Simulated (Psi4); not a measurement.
## Run report: CF$_{2}$, geometry relaxation (part 1 of 3)

- system: CF$_{2}$
- method: MP2/def2-SVP, RHF (Psi4 1.11)

The geometry comes from this level: PBE0-D4/def2-TZVP.

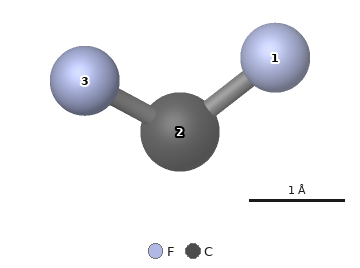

**Figure 1.** The structure as given in the input (ball-and-stick view, seen at a tilt; atoms are numbered from 1 in the order of the input). Bond lengths as drawn: C–F 1.30 Å.

## Input file (job.py)
```python
import psi4

psi4.set_memory('1600 MB')
psi4.set_num_threads(1)
psi4.core.set_output_file('cf2.out', False)

with open('cf2.xyz') as f:
    atoms = ''.join(f.readlines()[2:])
mol = psi4.geometry('0 1\n' + atoms + '')

psi4.set_options(dict(basis='def2-SVP', reference='rhf', geom_maxiter=60, num_frozen_docc=3))

result = psi4.optimize("mp2")
print('E =', round(result, 9))
mol.save_xyz_file('final.xyz', False)
```

## File cf2.xyz
```
3
CF2
F      0.316310     0.971410     0.281600
C      0.382340    -0.318520     0.175150
F     -0.698640    -0.652890    -0.456750
```

Run as:
```bash
python job.py
```

## Output
```
gradient() will perform analytic gradient computation.
    SCF Algorithm Type (re)set to DF.

   => Loading Basis Set <=

    Name: DEF2-SVP
    Role: ORBITAL
    Keyword: BASIS

         ---------------------------------------------------------
                                   SCF
                              RHF Reference
                        1 Threads,   1525 MiB Core
         ---------------------------------------------------------

  ==> Geometry <==

    Molecular point group: cs
    Full point group: Cs

    Geometry (in Angstrom), charge = 0, multiplicity = 1:

       Center              X                  Y                   Z               Mass
    ------------   -----------------  -----------------  -----------------  -----------------
         F            0.471592302370     0.931172667647     0.000000000000    18.998403162730
         C            0.478117657155    -0.364808963413     0.000000000000    12.000000000000
         F           -0.773586729835    -0.700747640688     0.000000000000    18.998403162730

  Running in cs symmetry.

  Rotational constants: A =      2.95184  B =      0.42117  C =      0.36858 [cm^-1]
  Rotational constants: A =  88493.99484  B =  12626.21592  C =  11049.66335 [MHz]
  Nuclear repulsion =   64.979424921358827

  Charge       = 0
  Multiplicity = 1
  Electrons    = 24
  Nalpha       = 12
  Nbeta        = 12

  ==> Algorithm <==

  SCF Algorithm Type is DF.
  DIIS enabled.
  MOM disabled.
  Fractional occupation disabled.
  Guess Type is SAD.
  Energy threshold   = 1.00e-10
  Density threshold  = 1.00e-10
  Integral threshold = 1.00e-12

  ==> Primary Basis <==

  Basis Set: DEF2-SVP
    Blend: DEF2-SVP
    Number of shells: 18
    Number of basis functions: 42
    Number of Cartesian functions: 45
    Spherical Harmonics?: true
    Max angular momentum: 2

   => Loading Basis Set <=

    Name: (DEF2-SVP AUX)
    Role: JKFIT
    Keyword: DF_BASIS_SCF

  ==> Integral Setup <==

  DFHelper Memory: AOs need 0.004 GiB; user supplied 1.118 GiB.
  SCF_SUBTYPE=INCORE selected. In-core MEM_DF algorithm will be used.
  Using in-core AOs.

  ==> MemDFJK: Density-Fitted J/K Matrices <==

    J tasked:                   Yes
    K tasked:                   Yes
    wK tasked:                   No
    Memory [MiB]:              1144
    Algorithm:                 Core
    Schwarz Cutoff:           1E-12
    Mask sparsity (%):       0.1134
    Fitting Condition:        1E-10

   => Auxiliary Basis Set <=

  Basis Set: (DEF2-SVP AUX)
    Blend: DEF2-UNIVERSAL-JKFIT
    Number of shells: 75
    Number of basis functions: 229
    Number of Cartesian functions: 275
    Spherical Harmonics?: true
    Max angular momentum: 4

  Minimum eigenvalue in the overlap matrix is 2.9862112070E-02.
  Reciprocal condition number of the overlap matrix is 8.8169116617E-03.
    Using symmetric orthogonalization.

  ==> Pre-Iterations <==

  SCF Guess: Superposition of Atomic Densities via on-the-fly atomic UHF (no occupation information).

   -------------------------
    Irrep   Nso     Nmo
   -------------------------
     A'        30      30
     A"        12      12
   -------------------------
    Total      42      42
   -------------------------

  ==> Iterations <==

                           Total Energy        Delta E     RMS |[F,P]|

   @DF-RHF iter SAD:  -235.86596161590759   -2.35866e+02   0.00000e+00
   @DF-RHF iter   1:  -236.42400911093145   -5.58047e-01   1.01632e-02 ADIIS/DIIS
   @DF-RHF iter   2:  -236.45803981512051   -3.40307e-02   4.95614e-03 ADIIS/DIIS
   @DF-RHF iter   3:  -236.46672627724377   -8.68646e-03   1.07350e-03 ADIIS/DIIS
   @DF-RHF iter   4:  -236.46725833234649   -5.32055e-04   2.37079e-04 ADIIS/DIIS
   @DF-RHF iter   5:  -236.46731909122789   -6.07589e-05   6.42128e-05 DIIS
   @DF-RHF iter   6:  -236.46732516052711   -6.06930e-06   1.46781e-05 DIIS
   @DF-RHF iter   7:  -236.46732544012548   -2.79598e-07   2.02508e-06 DIIS
   @DF-RHF iter   8:  -236.46732544517661   -5.05113e-09   4.15449e-07 DIIS
   @DF-RHF iter   9:  -236.46732544537107   -1.94461e-10   8.13878e-08 DIIS
   @DF-RHF iter  10:  -236.46732544537872   -7.64544e-12   1.12260e-08 DIIS
   @DF-RHF iter  11:  -236.46732544537889   -1.70530e-13   2.51521e-09 DIIS
   @DF-RHF iter  12:  -236.46732544537883    5.68434e-14   1.23700e-09 DIIS
   @DF-RHF iter  13:  -236.46732544537892   -8.52651e-14   2.08317e-10 DIIS
   @DF-RHF iter  14:  -236.46732544537895   -2.84217e-14   4.98162e-11 DIIS
  Energy and wave function converged.

  ==> Post-Iterations <==

    Orbital Energies [Eh]
    ---------------------

    Doubly Occupied:

       1Ap   -26.372147     2Ap   -26.372107     3Ap   -11.462663
       4Ap    -1.734411     5Ap    -1.646425     6Ap    -0.958611
       7Ap    -0.832434     8Ap    -0.804299     1App   -0.784281
       2App   -0.703270     9Ap    -0.688891    10Ap    -0.473814

    Virtual:

       3App    0.091034    11Ap     0.330837    12Ap     0.359544
      13Ap     0.538806     4App    0.648291    14Ap     0.688594
      15Ap     0.731985    16Ap     1.343567    17Ap     1.361193
      18Ap     1.400731     5App    1.433967     6App    1.470275
      19Ap     1.639489    20Ap     1.827853     7App    1.890743
      21Ap     1.921212     8App    1.931751    22Ap     1.972778
      23Ap     2.211646    24Ap     2.492581     9App    3.369649
      10App    3.372834    25Ap     3.398397    26Ap     3.401264
      27Ap     3.450281    11App    3.676701    12App    3.710599
      28Ap     3.915828    29Ap     4.173844    30Ap     4.270391

    Final Occupation by Irrep:
             Ap   App
    DOCC [    10,    2 ]
    NA   [    10,    2 ]
    NB   [    10,    2 ]

  @DF-RHF Final Energy:  -236.46732544537895

   => Energetics <=

    Nuclear Repulsion Energy =             64.9794249213588273
    One-Electron Energy =                -457.2267944000721513
    Two-Electron Energy =                 155.7800440333343772
    Total Energy =                       -236.4673254453789468

Computation Completed

Properties will be evaluated at   0.000000,   0.000000,   0.000000 [a0]

Properties computed using the SCF density matrix

 Multipole Moments:

 ------------------------------------------------------------------------------------
     Multipole            Electronic (a.u.)      Nuclear  (a.u.)        Total (a.u.)
 ------------------------------------------------------------------------------------

 L = 1.  Multiply by 2.5417464519 to convert [e a0] to [Debye]
 Dipole X            :         -0.3929224            0.2848877           -0.1080347
 Dipole Y            :          0.2998128           -0.2173724            0.0824404
 Dipole Z            :          0.0000000            0.0000000            0.0000000
 Magnitude           :                                                    0.1358967

 ------------------------------------------------------------------------------------

	total time  =          1 seconds =       0.02 minutes

  //>>>>>>>>>>>>>>>>>>>>>>>>>>>>>>>>>>>//
  //               DFMP2               //
  //<<<<<<<<<<<<<<<<<<<<<<<<<<<<<<<<<<<//

   => Loading Basis Set <=

    Name: (DEF2-SVP AUX)
    Role: RIFIT
    Keyword: DF_BASIS_MP2

	 --------------------------------------------------------
	                          DF-MP2
	      2nd-Order Density-Fitted Moller-Plesset Theory
	              RMP2 Wavefunction,   1 Threads

	 --------------------------------------------------------

   => Auxiliary Basis Set <=

  Basis Set: (DEF2-SVP AUX)
    Blend: DEF2-SVP-RI
    Number of shells: 48
    Number of basis functions: 144
    Number of Cartesian functions: 165
    Spherical Harmonics?: true
    Max angular momentum: 3

	 --------------------------------------------------------
	                 NBF =    42, NAUX =   144
	 --------------------------------------------------------
	   CLASS    FOCC     OCC    AOCC    AVIR     VIR    FVIR
	   PAIRS       3      12       9      30      30       0
	 --------------------------------------------------------

  DFHelper Memory: AOs need 0.004 GiB; user supplied 1.118 GiB.
  SCF_SUBTYPE=INCORE selected. In-core MEM_DF algorithm will be used.
  Using in-core AOs.

         ------------------------------------------------------------
                                     CPHF
         ------------------------------------------------------------

  ==> Geometry <==

    Molecular point group: cs
    Full point group: Cs

    Geometry (in Angstrom), charge = 0, multiplicity = 1:

       Center              X                  Y                   Z               Mass
    ------------   -----------------  -----------------  -----------------  -----------------
         F            0.471592302370     0.931172667647     0.000000000000    18.998403162730
         C            0.478117657155    -0.364808963413     0.000000000000    12.000000000000
         F           -0.773586729835    -0.700747640688     0.000000000000    18.998403162730

  Nuclear repulsion =   64.979424921358827
  Reference energy  = -236.467325445378947

  ==> Basis Set <==

  Basis Set: DEF2-SVP
    Blend: DEF2-SVP
    Number of shells: 18
    Number of basis functions: 42
    Number of Cartesian functions: 45
    Spherical Harmonics?: true
    Max angular momentum: 2

   Number of roots    =         1
   Preconditioning    =    JACOBI
   Convergence cutoff =     1E-06
   Maximum iterations =       100

   => Auxiliary Basis Set <=

  Basis Set: (DEF2-SVP AUX)
    Blend: DEF2-UNIVERSAL-JKFIT
    Number of shells: 75
    Number of basis functions: 229
    Number of Cartesian functions: 275
    Spherical Harmonics?: true
    Max angular momentum: 4

  ==> CPHF Iterations <==

  => Iterations <=

             Iter  Converged  Remaining    Residual
  CGR           1          0          1   1.912E-01
  CGR           2          0          1   4.015E-02
  CGR           3          0          1   1.261E-02
  CGR           4          0          1   1.949E-03
  CGR           5          0          1   2.843E-04
  CGR           6          0          1   6.325E-05
  CGR           7          0          1   8.400E-06
  CGR           8          0          1   1.698E-06
  CGR           9          1          0   3.056E-07

    CGRSolver converged.

  ==> DFCorrGrad: Density-Fitted Correlated Gradients <==

    Integrals threads:           1
    Memory [GiB]:            1.118
    Schwarz Cutoff:          0E+00
    Fitting Condition:       1E-10

   => Auxiliary Basis Set <=

  Basis Set: (DEF2-SVP AUX)
    Blend: DEF2-UNIVERSAL-JKFIT
    Number of shells: 75
    Number of basis functions: 229
    Number of Cartesian functions: 275
    Spherical Harmonics?: true
    Max angular momentum: 4

	-----------------------------------------------------------
	 ==================> DF-MP2 Energies <====================
	-----------------------------------------------------------
	 Reference Energy          =    -236.4673254453789468 [Eh]
	 Singles Energy            =      -0.0000000000000000 [Eh]
	 Same-Spin Energy          =      -0.1303215144226862 [Eh]
	 Opposite-Spin Energy      =      -0.3478948664607123 [Eh]
	 Correlation Energy        =      -0.4782163808833985 [Eh]
	 Total Energy              =    -236.9455418262623425 [Eh]
	-----------------------------------------------------------
	 ================> DF-SCS-MP2 Energies <==================
	-----------------------------------------------------------
	 SCS Same-Spin Scale       =       0.3333333333333333 [-]
	 SCS Opposite-Spin Scale   =       1.2000000000000000 [-]
	 SCS Same-Spin Energy      =      -0.0434405048075621 [Eh]
	 SCS Opposite-Spin Energy  =      -0.4174738397528547 [Eh]
	 SCS Correlation Energy    =      -0.4609143445604168 [Eh]
	 SCS Total Energy          =    -236.9282397899393686 [Eh]
	-----------------------------------------------------------

  -Total Gradient:
     Atom            X                  Y                   Z
    ------   -----------------  -----------------  -----------------
       1       -0.001392451492     0.000425175691     0.000000000000
       2        0.002172201803    -0.001655393727     0.000000000000
       3       -0.000779750310     0.001230218037     0.000000000000

	total time  =          0 seconds =       0.00 minutes

    			-----------------------------------------

    			 OPTKING 3.0: for geometry optimizations

    			        with contributions from

    			-----------------------------------------

	                            ===> Fragment 1 <==

	 Z (Atomic Numbers)          Masses                          Geom
	       9.000000            18.998403          0.89118029  1.75966132  0.00000000
	       6.000000            12.000000          0.90351143 -0.68938903  0.00000000
	       9.000000            18.998403         -1.46186705 -1.32422112  0.00000000

	 - Coordinate -           - BOHR/RAD -       - ANG/DEG -
	 R(1,2)           =         2.449081           1.295998
	 R(2,3)           =         2.449087           1.296001
	 B(1,2,3)         =         1.827967         104.734809

	        --- Internal Coordinate Step in ANG or DEG, aJ/ANG or AJ/DEG ---
	-------------------------------------------------------------------------------
	           Coordinate      Previous         Force          Change          New
	           ----------      --------        ------          ------        ------
	               R(1,2)       1.29600       -0.00356       -0.00033       1.29566
	               R(2,3)       1.29600       -0.00358       -0.00034       1.29566
	             B(1,2,3)     104.73481        0.00026        0.78021     105.51502
	-------------------------------------------------------------------------------

	                                 ==> Convergence Check <==

	Measures of convergence in internal coordinates in au.

	Criteria marked as inactive (o), active & met (*), and active & unmet ( ).

	----------------------------------------------------------------------------------------------~
	   Step    Total Energy     Delta E     Max Force     RMS Force      Max Disp      RMS Disp   ~
	----------------------------------------------------------------------------------------------~
	  Convergence Criteria     1.00e-06 *    3.00e-04 *             o    1.20e-03 *             o~
	----------------------------------------------------------------------------------------------~
	     1    -236.94554183   -2.37e+02      3.40e-03      2.00e-03 o    1.36e-02      7.88e-03 o  ~
	----------------------------------------------------------------------------------------------

Next Geometry in Ang
	Fragment 1 (Ang)

	    F   0.4765946139   0.9337673611   0.0000000000
	    C   0.4742963027  -0.3618939180   0.0000000000
	    F  -0.7747676869  -0.7062573795   0.0000000000

    Structure for next step:
    Molecular point group: cs
    Full point group: Cs

    Geometry (in Angstrom), charge = 0, multiplicity = 1:

    F            0.476059712128     0.934175400440     0.000000000000
    C            0.473761400917    -0.361485878726     0.000000000000
    F           -0.775302588611    -0.705849340215     0.000000000000

gradient() will perform analytic gradient computation.
    SCF Algorithm Type (re)set to DF.

  ==> Geometry <==

    Molecular point group: cs
    Full point group: Cs

    Geometry (in Angstrom), charge = 0, multiplicity = 1:

       Center              X                  Y                   Z               Mass
    ------------   -----------------  -----------------  -----------------  -----------------
         F            0.476059712128     0.934175400440     0.000000000000    18.998403162730
         C            0.473761400917    -0.361485878726     0.000000000000    12.000000000000
         F           -0.775302588611    -0.705849340215     0.000000000000    18.998403162730

  Running in cs symmetry.

  Rotational constants: A =      3.00637  B =      0.41701  C =      0.36622 [cm^-1]
  Rotational constants: A =  90128.74476  B =  12501.73942  C =  10978.86355 [MHz]
  Nuclear repulsion =   64.887659798372709

  Charge       = 0
  Multiplicity = 1
  Electrons    = 24
  Nalpha       = 12
  Nbeta        = 12

  ==> Algorithm <==

  SCF Algorithm Type is DF.
  DIIS enabled.
  MOM disabled.
  Fractional occupation disabled.
  Guess Type is READ.
  Energy threshold   = 1.00e-10
  Density threshold  = 1.00e-10
  Integral threshold = 1.00e-12

   => Loading Basis Set <=

    Name: DEF2-SVP
    Role: ORBITAL
    Keyword: BASIS

  Reading orbitals from file scr/cf2.default.7626.180.npy, no projection.

   => Auxiliary Basis Set <=

  Basis Set: (DEF2-SVP AUX)
    Blend: DEF2-UNIVERSAL-JKFIT
    Number of shells: 75
    Number of basis functions: 229
    Number of Cartesian functions: 275
    Spherical Harmonics?: true
    Max angular momentum: 4

  Minimum eigenvalue in the overlap matrix is 2.9859960292E-02.
  Reciprocal condition number of the overlap matrix is 8.8302714560E-03.
    Using symmetric orthogonalization.

  ==> Pre-Iterations <==

  SCF Guess: Orbitals guess was supplied from a previous computation.
```

Cost: the Psi4 run behind this (3 atoms in its input) took 4.8 s of wall time on one thread of AMD EPYC 7R43 (Zen 3). The host was shared, so the time is rough.
